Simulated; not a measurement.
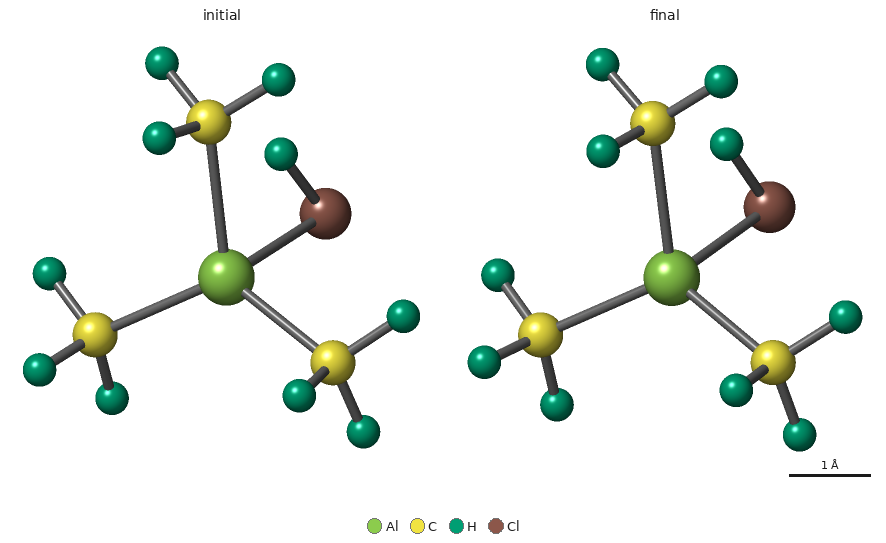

The structure of C₃H₁₀AlCl before (left) and after (right) a constrained relaxation, at one scale.

A ball-and-stick model, seen at a tilt.

The reaction that was planned forms Al1–Cl6, C2–H5 and breaks Al1–C2, H5–Cl6 (atoms numbered from 1 in input order).

Level of theory: RKS PBE0-D4/def2-SVP. (held fixed: the distance between atoms 1 (Al) and 6 (Cl), the distance between atoms 2 (C) and 5 (H), the distance between atoms 1 (Al) and 2 (C), the distance between atoms 5 (H) and 6 (Cl), counting from 1; force threshold 0.04 eV/Å; at most 150 steps)

> Describe what moved and what it gained.

After 4 geometry steps the energy has fallen by 8.60 kJ/mol. Largest force component left free by the constraints: 0.48 eV/Å at the start, 0.017 eV/Å at the end. The atom that moves furthest after the best rigid fit is an H atom (0.17 Å). Largest moves by element: H 0.17 Å, Cl 0.08 Å, Al 0.05 Å, C 0.04 Å. Some distances before and after: Al–C 1.990 → 1.958 Å, C–H 1.094 → 1.104 Å. Bond angles that change, for instance: Al–C–H 99.6° → 92.6°, Al–Cl–H 53.2° → 57.6°, C–Al–Cl 103.0° → 105.9°. Cost: 8.5 s on 8 threads of Arm Neoverse V1, on a shared host.
